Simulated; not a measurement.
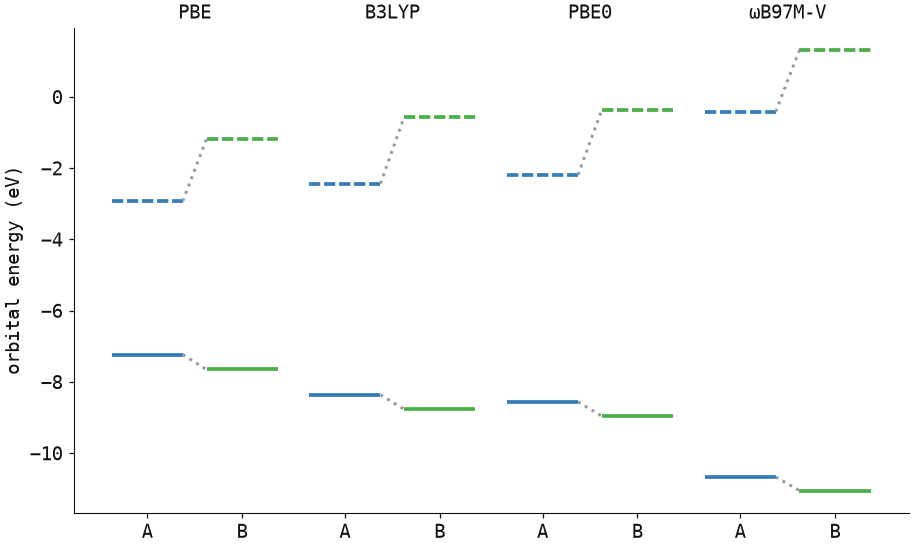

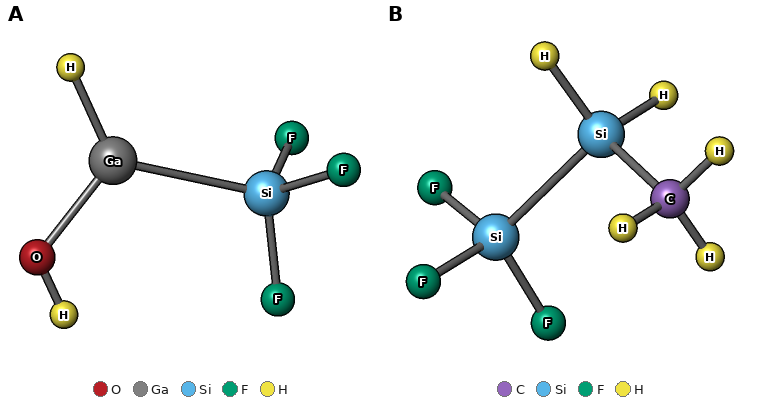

One change: A, GaSiH₂OF₃ (SMILES [OH][GaH][Si](F)(F)F), becomes B, CH₅F₃Si₂ (SMILES C[SiH2][Si](F)(F)F). GaH₂O (bound through Ga) on Si is replaced by CH₅Si (bound through Si). HOMO (solid) and LUMO (dashed) computed in def2-TZVPP at PBE0-D4/def2-TZVP geometries, both minima by their frequencies, gas phase. Empty levels above zero depend strongly on the basis.

What does the change do to HOMO and LUMO?

PBE: the HOMO falls by 0.42 eV, the LUMO rises by 1.75 eV, and the separation goes from 4.31 to 6.47 eV. B3LYP: the HOMO falls by 0.41 eV, the LUMO rises by 1.87 eV, and the separation goes from 5.93 to 8.20 eV. PBE0: the HOMO falls by 0.40 eV, the LUMO rises by 1.82 eV, and the separation goes from 6.38 to 8.60 eV. ωB97M-V: the HOMO falls by 0.38 eV, the LUMO rises by 1.72 eV, and the separation goes from 10.26 to 12.36 eV.

Do the functionals agree on the effect?

They agree on the direction for both levels; the HOMO shift lies between −0.42 and −0.38 eV and the LUMO shift between 1.72 and 1.87 eV, while the separations themselves differ by up to 6.0 eV between functionals.
